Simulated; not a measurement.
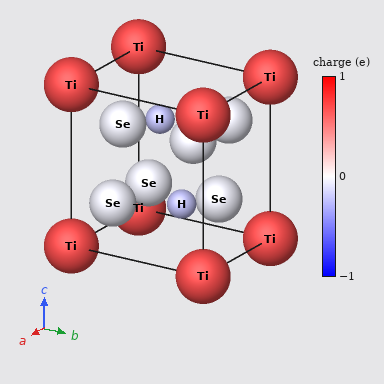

Spheres-only drawing of the structure, looking slightly off an axis. The wireframe shows the simulation cell. The atoms of this TiH$_{2}$Se$_{6}$ cell are coloured by their Bader charge.

Calculation details: DFT, PAW plane waves, HSE06; plane waves up to 420 eV, the zone sampled with 2×2×3 points, Fermi-Dirac smearing of 0.1 eV, no spin polarisation. The pressure of the cell is 41 GPa.

> What charges do the elements carry?

Most positive: Ti; most negative: H. Charges: about Ti +0.7 e; H -0.2 e; Se 0.0 e.

Where the cell comes from: a generated cell, made by putting these elements into a known structure type (the compound may or may not exist in this form). No relaxation was applied. The program was used for an electronic-structure calculation on it.

At this level of theory the cell isn't at rest (compressed, at 41 GPa and force components up to 9.5 eV/Å), so its distances can differ from those at equilibrium, the more so the softer the solid.

Cost: the run behind this (9 atoms in its input) took 2.7 min on 2 threads (processor not recorded). The program was a development build.
